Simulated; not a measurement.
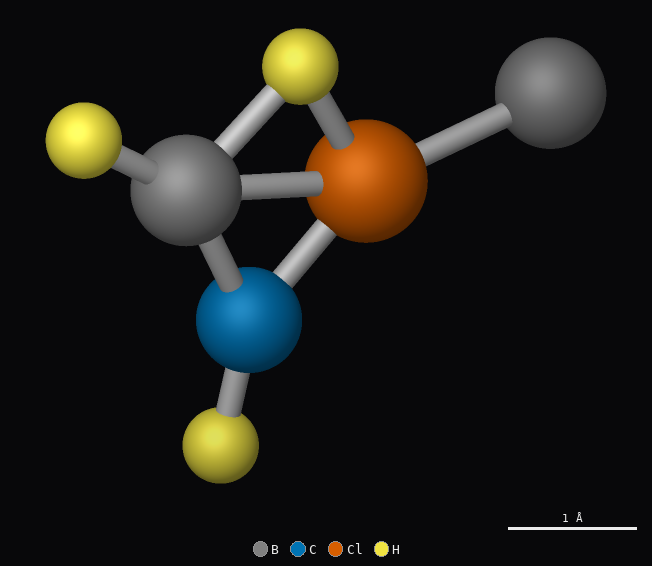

The structure as it stands in the input.

The calculation was set up as follows.

```yaml
crystal:
  periodic: [false, false, false]
  atoms:
    - {symbol: B, position_ang: [-0.138671, 0.903838, -0.237879]}
    - {symbol: C, position_ang: [0.245658, 0.165935, 0.933928]}
    - {symbol: B, position_ang: [0.024238, -2.455793, -0.624059]}
    - {symbol: Cl, position_ang: [0.035733, -0.796023, -0.101519]}
    - {symbol: H, position_ang: [-0.314976, -0.048207, -1.149849]}
    - {symbol: H, position_ang: [-0.372351, 1.930361, -0.783352]}
    - {symbol: H, position_ang: [0.520370, 0.299890, 1.962719]}
basis:
  gaussian: {orbitals: def2-SVP}
hamiltonian: {xc: pbe, dispersion: d4}
relax: {f_tol: 0.03, max_steps: 250}
```

It was started with:

```sh
dft run in.yaml --threads 2 --pin off --events-out ev --progress --plain --max-ram 4352MiB
```

What the program printed (its end):

```
835 factors; their error is unknown
mean field -14942.11038769 eV, -549.1124286213 hartree, gradient 1.6e-5 eV, S^2 0.000000; 1 other end points of the search recorded, 0 dependent functions left out
the calculation of the forces begins
reference -14942.11042368 eV, -549.1124299441 hartree; 18, 18 occupied and 57, 57 virtual orbitals, 835 factors
Total energy: -14942.22941924 eV, -549.1168029502 hartree
Atom 0 at    -0.258400     0.794127    -0.649274 Å, force    -0.003433    -0.003372     0.002747 eV/Å
Atom 1 at     0.010976     1.353068     0.597332 Å, force     0.003934     0.006321     0.000293 eV/Å
Atom 2 at    -0.171848    -3.568154    -0.537628 Å, force     0.005385     0.023804     0.008603 eV/Å
Atom 3 at     0.682445    -2.190037     0.094974 Å, force    -0.004939    -0.013822    -0.009891 eV/Å
Atom 4 at    -0.505090     0.370361    -1.739537 Å, force     0.003351    -0.004045     0.000598 eV/Å
Atom 5 at    -0.003221     2.451699     0.720337 Å, force    -0.001311    -0.010413     0.001077 eV/Å
Atom 6 at     0.245139     0.788938     1.513785 Å, force    -0.002987     0.001527    -0.003427 eV/Å
Dipole moment:     0.171046     0.206611     0.074760 e Å
```

Time and hardware: the calculation behind this (7 atoms in its input) took 29 s of wall time on 2 threads of Intel Xeon Platinum 8488C. The host was shared, so the time is rough. The program was a development build.
